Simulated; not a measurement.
Molecular dynamics of C$_{2}$H$_{12}$O$_{3}$Si$_{3}$ (part 1 of 2)

The run: molecular dynamics of C$_{2}$H$_{12}$O$_{3}$Si$_{3}$. Method and program: RKS B3LYP-D4/STO-3G.

It belongs to a series of runs on one base structure; here: dynamics from the start. Figures and captions count atoms from 1; the log counts them from 0 in places.

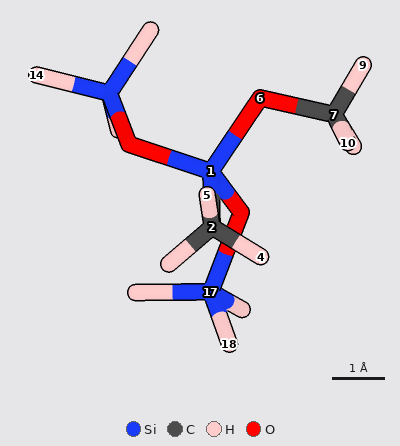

The structure as given in the input (stick view, seen at a tilt; atoms are numbered from 1 in the order of the input).

Input file
```yaml
crystal:
  periodic: [false, false, false]
  atoms:
    - { symbol: Si, position_ang: [-0.215501, -0.167601, 0.246496] }
    - { symbol: C, position_ang: [0.375366, -0.186105, 2.029537] }
    - { symbol: H, position_ang: [-0.470403, -0.157912, 2.727722] }
    - { symbol: H, position_ang: [0.964641, -1.08412, 2.252544] }
    - { symbol: H, position_ang: [1.005046, 0.687821, 2.237022] }
    - { symbol: O, position_ang: [1.008337, 0.258684, -0.872206] }
    - { symbol: C, position_ang: [2.052156, -0.760214, -0.934055] }
    - { symbol: H, position_ang: [1.663906, -1.773585, -1.183771] }
    - { symbol: H, position_ang: [2.761961, -0.466569, -1.733337] }
    - { symbol: H, position_ang: [2.635468, -0.849982, 0.011403] }
    - { symbol: O, position_ang: [-1.381705, 1.029505, 0.130859] }
    - { symbol: Si, position_ang: [-2.144445, 1.302248, -1.361433] }
    - { symbol: H, position_ang: [-2.940602, 0.158007, -1.769776] }
    - { symbol: H, position_ang: [-3.023868, 2.433437, -1.162446] }
    - { symbol: H, position_ang: [-1.210051, 1.604711, -2.430246] }
    - { symbol: O, position_ang: [-0.788499, -1.657811, -0.280256] }
    - { symbol: Si, position_ang: [-1.93272, -2.507508, 0.632264] }
    - { symbol: H, position_ang: [-1.392878, -2.943325, 1.906287] }
    - { symbol: H, position_ang: [-3.119819, -1.716039, 0.899382] }
    - { symbol: H, position_ang: [-2.304289, -3.669343, -0.14279] }
basis:
  gaussian: { orbitals: STO-3G }
hamiltonian:
  xc: b3lyp
  dispersion: d4
md:
  timestep: 0.25
  n_steps: 134
  ensemble: nvt_langevin
  temperature: 100.0
  initial_velocities: maxwell_boltzmann
  seed: 232538
  friction: 0.05
```

Launch command:
```bash
dft run input.yaml --threads 1 --pin off --max-ram 2048MiB --backend cpu --events-out ev --progress --plain --runs-dir out
```

The program's output
```
Engine: dft, aarch64-unknown-linux-gnu
Functional definition: B3LYP
  parameter a0 = 0.2
  parameter ax = 0.72
  parameter ac = 0.81
  exchange = (1 - a0 - ax)*slater_x + ax*b88_x + a0*exact_x
  correlation = (1 - ac)*vwn_rpa_c + ac*lyp_c
908 factors; integrals over basis functions are off by at most 1.3e-5 eV
mean field evaluation 1: about -31656.3747 eV, gradient 4.2e1 eV
mean field evaluation 2: about -31655.2053 eV, gradient 4.9e1 eV
mean field evaluation 4: about -31662.2484 eV, gradient 1.3e0 eV
mean field evaluation 8: about -31662.1825 eV, gradient 5.2e-2 eV
mean field -31662.18252707 eV, -1163.5637464716 hartree, gradient 1.0e-5 eV, S^2 0.000000; 0 other end points of the search recorded, 0 dependent functions left out
the calculation of the forces begins
reference -31662.18279755 eV, -1163.5637564117 hartree; 45, 45 occupied and 19, 19 virtual orbitals, 908 factors
md step     0: t =     0.00 fs  T =    95.0 K  F+E_penalty+E_count = -31663.10090233 eV  E_kin = 0.245594 eV  (24 SCF iters)
these checks for a lower state are left out or cut short: starts, cluster_reference, orbital_swaps, neighbouring_geometries, increment
908 factors; integrals over basis functions are off by at most 1.3e-5 eV
mean field evaluation 16: about -31662.2509 eV, gradient 2.7e-1 eV
mean field -31662.18081712 eV, -1163.5636836320 hartree, gradient 2.0e-5 eV, S^2 0.000000; 0 other end points of the search recorded, 0 dependent functions left out
the calculation of the forces begins
reference -31662.18108758 eV, -1163.5636935713 hartree; 45, 45 occupied and 19, 19 virtual orbitals, 908 factors
md step     1: t =     0.25 fs  T =    92.5 K  F+E_penalty+E_count = -31663.09928013 eV  E_kin = 0.239220 eV  (21 SCF iters)
[... from here on the SCF iterations and repeated set-up lines of each step are left out, up to the last step ...]
md step     2: t =     0.50 fs  T =    90.8 K  F+E_penalty+E_count = -31663.09470101 eV  E_kin = 0.234838 eV  (21 SCF iters)
md step     3: t =     0.75 fs  T =    88.8 K  F+E_penalty+E_count = -31663.08751184 eV  E_kin = 0.229512 eV  (21 SCF iters)
md step     4: t =     1.00 fs  T =    81.8 K  F+E_penalty+E_count = -31663.07804180 eV  E_kin = 0.211389 eV  (21 SCF iters)
md step     5: t =     1.25 fs  T =    78.1 K  F+E_penalty+E_count = -31663.06712819 eV  E_kin = 0.201946 eV  (21 SCF iters)
md step     6: t =     1.50 fs  T =    70.4 K  F+E_penalty+E_count = -31663.05600960 eV  E_kin = 0.181908 eV  (21 SCF iters)
md step     7: t =     1.75 fs  T =    63.0 K  F+E_penalty+E_count = -31663.04522540 eV  E_kin = 0.162917 eV  (21 SCF iters)
md step     8: t =     2.00 fs  T =    57.0 K  F+E_penalty+E_count = -31663.03512053 eV  E_kin = 0.147305 eV  (21 SCF iters)
md step     9: t =     2.25 fs  T =    52.2 K  F+E_penalty+E_count = -31663.02655971 eV  E_kin = 0.134874 eV  (21 SCF iters)
md step    10: t =     2.50 fs  T =    47.6 K  F+E_penalty+E_count = -31663.02031689 eV  E_kin = 0.123087 eV  (21 SCF iters)
md step    11: t =     2.75 fs  T =    52.8 K  F+E_penalty+E_count = -31663.01604143 eV  E_kin = 0.136507 eV  (21 SCF iters)
md step    12: t =     3.00 fs  T =    51.6 K  F+E_penalty+E_count = -31663.01363233 eV  E_kin = 0.133320 eV  (21 SCF iters)
md step    13: t =     3.25 fs  T =    56.4 K  F+E_penalty+E_count = -31663.01283940 eV  E_kin = 0.145760 eV  (21 SCF iters)
md step    14: t =     3.50 fs  T =    63.5 K  F+E_penalty+E_count = -31663.01333799 eV  E_kin = 0.164142 eV  (21 SCF iters)
md step    15: t =     3.75 fs  T =    66.4 K  F+E_penalty+E_count = -31663.01466865 eV  E_kin = 0.171745 eV  (20 SCF iters)
md step    16: t =     4.00 fs  T =    69.0 K  F+E_penalty+E_count = -31663.01542748 eV  E_kin = 0.178321 eV  (21 SCF iters)
md step    17: t =     4.25 fs  T =    71.6 K  F+E_penalty+E_count = -31663.01446950 eV  E_kin = 0.184977 eV  (21 SCF iters)
md step    18: t =     4.50 fs  T =    62.6 K  F+E_penalty+E_count = -31663.01118565 eV  E_kin = 0.161854 eV  (21 SCF iters)
md step    19: t =     4.75 fs  T =    63.3 K  F+E_penalty+E_count = -31663.00633270 eV  E_kin = 0.163750 eV  (21 SCF iters)
md step    20: t =     5.00 fs  T =    60.0 K  F+E_penalty+E_count = -31663.00061900 eV  E_kin = 0.155120 eV  (21 SCF iters)
md step    21: t =     5.25 fs  T =    56.4 K  F+E_penalty+E_count = -31662.99426372 eV  E_kin = 0.145774 eV  (21 SCF iters)
md step    22: t =     5.50 fs  T =    58.2 K  F+E_penalty+E_count = -31662.98740598 eV  E_kin = 0.150572 eV  (24 SCF iters)
md step    23: t =     5.75 fs  T =    57.8 K  F+E_penalty+E_count = -31662.98008087 eV  E_kin = 0.149470 eV  (22 SCF iters)
md step    24: t =     6.00 fs  T =    53.3 K  F+E_penalty+E_count = -31662.97282823 eV  E_kin = 0.137797 eV  (22 SCF iters)
md step    25: t =     6.25 fs  T =    58.2 K  F+E_penalty+E_count = -31662.96660429 eV  E_kin = 0.150364 eV  (22 SCF iters)
md step    26: t =     6.50 fs  T =    56.9 K  F+E_penalty+E_count = -31662.96204969 eV  E_kin = 0.147047 eV  (21 SCF iters)
md step    27: t =     6.75 fs  T =    55.6 K  F+E_penalty+E_count = -31662.95907082 eV  E_kin = 0.143741 eV  (21 SCF iters)
md step    28: t =     7.00 fs  T =    59.3 K  F+E_penalty+E_count = -31662.95724920 eV  E_kin = 0.153318 eV  (21 SCF iters)
md step    29: t =     7.25 fs  T =    58.9 K  F+E_penalty+E_count = -31662.95687809 eV  E_kin = 0.152380 eV  (21 SCF iters)
md step    30: t =     7.50 fs  T =    53.2 K  F+E_penalty+E_count = -31662.95803997 eV  E_kin = 0.137470 eV  (21 SCF iters)
md step    31: t =     7.75 fs  T =    59.3 K  F+E_penalty+E_count = -31662.96035598 eV  E_kin = 0.153378 eV  (21 SCF iters)
md step    32: t =     8.00 fs  T =    60.8 K  F+E_penalty+E_count = -31662.96357188 eV  E_kin = 0.157300 eV  (21 SCF iters)
md step    33: t =     8.25 fs  T =    57.7 K  F+E_penalty+E_count = -31662.96761266 eV  E_kin = 0.149198 eV  (21 SCF iters)
md step    34: t =     8.50 fs  T =    58.0 K  F+E_penalty+E_count = -31662.97172343 eV  E_kin = 0.149936 eV  (21 SCF iters)
md step    35: t =     8.75 fs  T =    68.4 K  F+E_penalty+E_count = -31662.97536613 eV  E_kin = 0.176701 eV  (21 SCF iters)
md step    36: t =     9.00 fs  T =    70.5 K  F+E_penalty+E_count = -31662.97842306 eV  E_kin = 0.182129 eV  (21 SCF iters)
md step    37: t =     9.25 fs  T =    73.3 K  F+E_penalty+E_count = -31662.98015626 eV  E_kin = 0.189445 eV  (21 SCF iters)
md step    38: t =     9.50 fs  T =    67.2 K  F+E_penalty+E_count = -31662.97985383 eV  E_kin = 0.173723 eV  (21 SCF iters)
md step    39: t =     9.75 fs  T =    65.1 K  F+E_penalty+E_count = -31662.97821922 eV  E_kin = 0.168366 eV  (21 SCF iters)
md step    40: t =    10.00 fs  T =    65.4 K  F+E_penalty+E_count = -31662.97575122 eV  E_kin = 0.168952 eV  (21 SCF iters)
md step    41: t =    10.25 fs  T =    67.7 K  F+E_penalty+E_count = -31662.97267669 eV  E_kin = 0.174983 eV  (21 SCF iters)
md step    42: t =    10.50 fs  T =    64.9 K  F+E_penalty+E_count = -31662.96976263 eV  E_kin = 0.167878 eV  (21 SCF iters)
md step    43: t =    10.75 fs  T =    70.3 K  F+E_penalty+E_count = -31662.96716284 eV  E_kin = 0.181720 eV  (21 SCF iters)
md step    44: t =    11.00 fs  T =    69.0 K  F+E_penalty+E_count = -31662.96425462 eV  E_kin = 0.178459 eV  (21 SCF iters)
md step    45: t =    11.25 fs  T =    67.5 K  F+E_penalty+E_count = -31662.96161794 eV  E_kin = 0.174382 eV  (25 SCF iters)
md step    46: t =    11.50 fs  T =    67.7 K  F+E_penalty+E_count = -31662.96049552 eV  E_kin = 0.174904 eV  (21 SCF iters)
md step    47: t =    11.75 fs  T =    71.3 K  F+E_penalty+E_count = -31662.96063228 eV  E_kin = 0.184342 eV  (21 SCF iters)
md step    48: t =    12.00 fs  T =    71.2 K  F+E_penalty+E_count = -31662.96143804 eV  E_kin = 0.183961 eV  (21 SCF iters)
md step    49: t =    12.25 fs  T =    75.7 K  F+E_penalty+E_count = -31662.96357560 eV  E_kin = 0.195703 eV  (21 SCF iters)
md step    50: t =    12.50 fs  T =    77.5 K  F+E_penalty+E_count = -31662.96656240 eV  E_kin = 0.200343 eV  (21 SCF iters)
md step    51: t =    12.75 fs  T =    80.2 K  F+E_penalty+E_count = -31662.96922892 eV  E_kin = 0.207346 eV  (21 SCF iters)
md step    52: t =    13.00 fs  T =    81.7 K  F+E_penalty+E_count = -31662.97145952 eV  E_kin = 0.211225 eV  (21 SCF iters)
md step    53: t =    13.25 fs  T =    82.4 K  F+E_penalty+E_count = -31662.97243508 eV  E_kin = 0.213108 eV  (21 SCF iters)
md step    54: t =    13.50 fs  T =    81.8 K  F+E_penalty+E_count = -31662.97182692 eV  E_kin = 0.211450 eV  (21 SCF iters)
md step    55: t =    13.75 fs  T =    77.0 K  F+E_penalty+E_count = -31662.97006694 eV  E_kin = 0.199027 eV  (21 SCF iters)
md step    56: t =    14.00 fs  T =    78.6 K  F+E_penalty+E_count = -31662.96735541 eV  E_kin = 0.203281 eV  (21 SCF iters)
md step    57: t =    14.25 fs  T =    82.7 K  F+E_penalty+E_count = -31662.96387668 eV  E_kin = 0.213902 eV  (21 SCF iters)
md step    58: t =    14.50 fs  T =    82.3 K  F+E_penalty+E_count = -31662.96038998 eV  E_kin = 0.212874 eV  (21 SCF iters)
md step    59: t =    14.75 fs  T =    78.2 K  F+E_penalty+E_count = -31662.95704499 eV  E_kin = 0.202148 eV  (21 SCF iters)
md step    60: t =    15.00 fs  T =    77.5 K  F+E_penalty+E_count = -31662.95375978 eV  E_kin = 0.200381 eV  (21 SCF iters)
md step    61: t =    15.25 fs  T =    79.7 K  F+E_penalty+E_count = -31662.95117021 eV  E_kin = 0.205966 eV  (21 SCF iters)
md step    62: t =    15.50 fs  T =    74.5 K  F+E_penalty+E_count = -31662.94945819 eV  E_kin = 0.192514 eV  (20 SCF iters)
md step    63: t =    15.75 fs  T =    73.7 K  F+E_penalty+E_count = -31662.94756288 eV  E_kin = 0.190608 eV  (21 SCF iters)
md step    64: t =    16.00 fs  T =    72.4 K  F+E_penalty+E_count = -31662.94561749 eV  E_kin = 0.187051 eV  (21 SCF iters)
md step    65: t =    16.25 fs  T =    75.1 K  F+E_penalty+E_count = -31662.94472877 eV  E_kin = 0.194125 eV  (21 SCF iters)
md step    66: t =    16.50 fs  T =    71.2 K  F+E_penalty+E_count = -31662.94501224 eV  E_kin = 0.184068 eV  (21 SCF iters)
md step    67: t =    16.75 fs  T =    73.3 K  F+E_penalty+E_count = -31662.94606422 eV  E_kin = 0.189376 eV  (21 SCF iters)
md step    68: t =    17.00 fs  T =    72.6 K  F+E_penalty+E_count = -31662.94763941 eV  E_kin = 0.187610 eV  (21 SCF iters)
md step    69: t =    17.25 fs  T =    70.4 K  F+E_penalty+E_count = -31662.95003673 eV  E_kin = 0.181952 eV  (25 SCF iters)
md step    70: t =    17.50 fs  T =    67.8 K  F+E_penalty+E_count = -31662.95309128 eV  E_kin = 0.175405 eV  (21 SCF iters)
md step    71: t =    17.75 fs  T =    67.6 K  F+E_penalty+E_count = -31662.95670192 eV  E_kin = 0.174734 eV  (21 SCF iters)
md step    72: t =    18.00 fs  T =    67.1 K  F+E_penalty+E_count = -31662.96054762 eV  E_kin = 0.173521 eV  (21 SCF iters)
md step    73: t =    18.25 fs  T =    72.0 K  F+E_penalty+E_count = -31662.96380351 eV  E_kin = 0.186067 eV  (21 SCF iters)
md step    74: t =    18.50 fs  T =    74.8 K  F+E_penalty+E_count = -31662.96645755 eV  E_kin = 0.193326 eV  (21 SCF iters)
md step    75: t =    18.75 fs  T =    80.2 K  F+E_penalty+E_count = -31662.96888478 eV  E_kin = 0.207377 eV  (22 SCF iters)
md step    76: t =    19.00 fs  T =    90.4 K  F+E_penalty+E_count = -31662.97100982 eV  E_kin = 0.233602 eV  (22 SCF iters)
md step    77: t =    19.25 fs  T =    85.2 K  F+E_penalty+E_count = -31662.97197488 eV  E_kin = 0.220176 eV  (22 SCF iters)
md step    78: t =    19.50 fs  T =    94.1 K  F+E_penalty+E_count = -31662.97163263 eV  E_kin = 0.243322 eV  (21 SCF iters)
md step    79: t =    19.75 fs  T =    91.4 K  F+E_penalty+E_count = -31662.97003007 eV  E_kin = 0.236360 eV  (22 SCF iters)
md step    80: t =    20.00 fs  T =    87.0 K  F+E_penalty+E_count = -31662.96809022 eV  E_kin = 0.224960 eV  (22 SCF iters)
md step    81: t =    20.25 fs  T =    92.0 K  F+E_penalty+E_count = -31662.96613538 eV  E_kin = 0.237769 eV  (22 SCF iters)
md step    82: t =    20.50 fs  T =    86.8 K  F+E_penalty+E_count = -31662.96407798 eV  E_kin = 0.224320 eV  (22 SCF iters)
md step    83: t =    20.75 fs  T =    82.9 K  F+E_penalty+E_count = -31662.96257979 eV  E_kin = 0.214347 eV  (22 SCF iters)
md step    84: t =    21.00 fs  T =    84.0 K  F+E_penalty+E_count = -31662.96212895 eV  E_kin = 0.217084 eV  (22 SCF iters)
md step    85: t =    21.25 fs  T =    85.4 K  F+E_penalty+E_count = -31662.96287675 eV  E_kin = 0.220756 eV  (22 SCF iters)
md step    86: t =    21.50 fs  T =    87.6 K  F+E_penalty+E_count = -31662.96432060 eV  E_kin = 0.226439 eV  (22 SCF iters)
md step    87: t =    21.75 fs  T =    91.0 K  F+E_penalty+E_count = -31662.96593391 eV  E_kin = 0.235377 eV  (22 SCF iters)
md step    88: t =    22.00 fs  T =    91.0 K  F+E_penalty+E_count = -31662.96705538 eV  E_kin = 0.235325 eV  (21 SCF iters)
md step    89: t =    22.25 fs  T =    90.7 K  F+E_penalty+E_count = -31662.96728369 eV  E_kin = 0.234444 eV  (21 SCF iters)
md step    90: t =    22.50 fs  T =    92.0 K  F+E_penalty+E_count = -31662.96656399 eV  E_kin = 0.237713 eV  (21 SCF iters)
md step    91: t =    22.75 fs  T =    89.6 K  F+E_penalty+E_count = -31662.96483010 eV  E_kin = 0.231730 eV  (21 SCF iters)
md step    92: t =    23.00 fs  T =    88.1 K  F+E_penalty+E_count = -31662.96229231 eV  E_kin = 0.227882 eV  (21 SCF iters)
md step    93: t =    23.25 fs  T =    88.5 K  F+E_penalty+E_count = -31662.95894455 eV  E_kin = 0.228697 eV  (25 SCF iters)
md step    94: t =    23.50 fs  T =    87.7 K  F+E_penalty+E_count = -31662.95432601 eV  E_kin = 0.226670 eV  (20 SCF iters)
md step    95: t =    23.75 fs  T =    88.2 K  F+E_penalty+E_count = -31662.94847330 eV  E_kin = 0.228035 eV  (21 SCF iters)
md step    96: t =    24.00 fs  T =    85.0 K  F+E_penalty+E_count = -31662.94183977 eV  E_kin = 0.219670 eV  (21 SCF iters)
md step    97: t =    24.25 fs  T =    83.2 K  F+E_penalty+E_count = -31662.93467459 eV  E_kin = 0.215009 eV  (21 SCF iters)
md step    98: t =    24.50 fs  T =    74.5 K  F+E_penalty+E_count = -31662.92723924 eV  E_kin = 0.192487 eV  (21 SCF iters)
md step    99: t =    24.75 fs  T =    73.6 K  F+E_penalty+E_count = -31662.91962730 eV  E_kin = 0.190204 eV  (22 SCF iters)
md step   100: t =    25.00 fs  T =    72.6 K  F+E_penalty+E_count = -31662.91188811 eV  E_kin = 0.187605 eV  (22 SCF iters)
md step   101: t =    25.25 fs  T =    73.1 K  F+E_penalty+E_count = -31662.90434356 eV  E_kin = 0.189072 eV  (22 SCF iters)
md step   102: t =    25.50 fs  T =    65.4 K  F+E_penalty+E_count = -31662.89670771 eV  E_kin = 0.169136 eV  (21 SCF iters)
md step   103: t =    25.75 fs  T =    59.7 K  F+E_penalty+E_count = -31662.88944357 eV  E_kin = 0.154300 eV  (22 SCF iters)
md step   104: t =    26.00 fs  T =    56.8 K  F+E_penalty+E_count = -31662.88294208 eV  E_kin = 0.146788 eV  (22 SCF iters)
md step   105: t =    26.25 fs  T =    52.3 K  F+E_penalty+E_count = -31662.87758823 eV  E_kin = 0.135217 eV  (22 SCF iters)
md step   106: t =    26.50 fs  T =    57.9 K  F+E_penalty+E_count = -31662.87415659 eV  E_kin = 0.149723 eV  (21 SCF iters)
md step   107: t =    26.75 fs  T =    57.5 K  F+E_penalty+E_count = -31662.87190484 eV  E_kin = 0.148573 eV  (21 SCF iters)
md step   108: t =    27.00 fs  T =    58.9 K  F+E_penalty+E_count = -31662.87161322 eV  E_kin = 0.152381 eV  (22 SCF iters)
md step   109: t =    27.25 fs  T =    62.3 K  F+E_penalty+E_count = -31662.87450137 eV  E_kin = 0.160941 eV  (22 SCF iters)
md step   110: t =    27.50 fs  T =    66.9 K  F+E_penalty+E_count = -31662.87987834 eV  E_kin = 0.173026 eV  (22 SCF iters)
md step   111: t =    27.75 fs  T =    71.4 K  F+E_penalty+E_count = -31662.88742705 eV  E_kin = 0.184579 eV  (22 SCF iters)
md step   112: t =    28.00 fs  T =    75.6 K  F+E_penalty+E_count = -31662.89667728 eV  E_kin = 0.195467 eV  (22 SCF iters)
md step   113: t =    28.25 fs  T =    79.3 K  F+E_penalty+E_count = -31662.90644029 eV  E_kin = 0.204966 eV  (22 SCF iters)
md step   114: t =    28.50 fs  T =    80.0 K  F+E_penalty+E_count = -31662.91567865 eV  E_kin = 0.206720 eV  (21 SCF iters)
md step   115: t =    28.75 fs  T =    82.8 K  F+E_penalty+E_count = -31662.92462976 eV  E_kin = 0.214004 eV  (21 SCF iters)
md step   116: t =    29.00 fs  T =    92.6 K  F+E_penalty+E_count = -31662.93301412 eV  E_kin = 0.239396 eV  (21 SCF iters)
md step   117: t =    29.25 fs  T =    93.1 K  F+E_penalty+E_count = -31662.93988950 eV  E_kin = 0.240788 eV  (25 SCF iters)
md step   118: t =    29.50 fs  T =    97.7 K  F+E_penalty+E_count = -31662.94502554 eV  E_kin = 0.252579 eV  (21 SCF iters)
md step   119: t =    29.75 fs  T =   102.0 K  F+E_penalty+E_count = -31662.94806566 eV  E_kin = 0.263657 eV  (21 SCF iters)
md step   120: t =    30.00 fs  T =   104.6 K  F+E_penalty+E_count = -31662.94893816 eV  E_kin = 0.270331 eV  (21 SCF iters)
md step   121: t =    30.25 fs  T =   104.3 K  F+E_penalty+E_count = -31662.94775744 eV  E_kin = 0.269674 eV  (21 SCF iters)
md step   122: t =    30.50 fs  T =    96.8 K  F+E_penalty+E_count = -31662.94437318 eV  E_kin = 0.250350 eV  (21 SCF iters)
md step   123: t =    30.75 fs  T =    88.2 K  F+E_penalty+E_count = -31662.93921050 eV  E_kin = 0.227973 eV  (21 SCF iters)
md step   124: t =    31.00 fs  T =    84.9 K  F+E_penalty+E_count = -31662.93313135 eV  E_kin = 0.219595 eV  (21 SCF iters)
md step   125: t =    31.25 fs  T =    77.6 K  F+E_penalty+E_count = -31662.92752303 eV  E_kin = 0.200724 eV  (21 SCF iters)
md step   126: t =    31.50 fs  T =    76.1 K  F+E_penalty+E_count = -31662.92306049 eV  E_kin = 0.196702 eV  (21 SCF iters)
md step   127: t =    31.75 fs  T =    73.8 K  F+E_penalty+E_count = -31662.92009707 eV  E_kin = 0.190841 eV  (21 SCF iters)
md step   128: t =    32.00 fs  T =    76.7 K  F+E_penalty+E_count = -31662.91925101 eV  E_kin = 0.198307 eV  (21 SCF iters)
md step   129: t =    32.25 fs  T =    79.0 K  F+E_penalty+E_count = -31662.92020608 eV  E_kin = 0.204238 eV  (21 SCF iters)
md step   130: t =    32.50 fs  T =    78.1 K  F+E_penalty+E_count = -31662.92180295 eV  E_kin = 0.201958 eV  (21 SCF iters)
md step   131: t =    32.75 fs  T =    73.6 K  F+E_penalty+E_count = -31662.92464348 eV  E_kin = 0.190317 eV  (21 SCF iters)
md step   132: t =    33.00 fs  T =    74.9 K  F+E_penalty+E_count = -31662.92945371 eV  E_kin = 0.193725 eV  (21 SCF iters)
md step   133: t =    33.25 fs  T =    83.2 K  F+E_penalty+E_count = -31662.93497880 eV  E_kin = 0.215159 eV  (21 SCF iters)
these checks for a lower state are left out or cut short: starts, cluster_reference, orbital_swaps, neighbouring_geometries, increment
908 factors; integrals over basis functions are off by at most 1.3e-5 eV
mean field -31662.03118589 eV, -1163.5581847858 hartree, gradient 1.2e-5 eV, S^2 0.000000; 0 other end points of the search recorded, 0 dependent functions left out
the calculation of the forces begins
reference -31662.03145760 eV, -1163.5581947712 hartree; 45, 45 occupied and 19, 19 virtual orbitals, 908 factors
908 factors; integrals over basis functions are off by at most 1.3e-5 eV
mean field -31662.03118589 eV, -1163.5581847858 hartree, gradient 1.2e-5 eV, S^2 0.000000; 1 other end points of the search recorded, 0 dependent functions left out
the calculation of the forces begins
reference -31662.03145760 eV, -1163.5581947712 hartree; 45, 45 occupied and 19, 19 virtual orbitals, 908 factors
md step   134: t =    33.50 fs  T =    85.1 K  F+E_penalty+E_count = -31662.94045814 eV  E_kin = 0.220088 eV  (25 SCF iters)
```

Timing: the B3LYP-D4/STO-3G dynamics run behind this (20 atoms in its input) took 15 min (wall time) on one thread of Arm Neoverse V2, with a peak memory of 0.19 GiB. The host was shared, so the time is rough. The program was a development build.
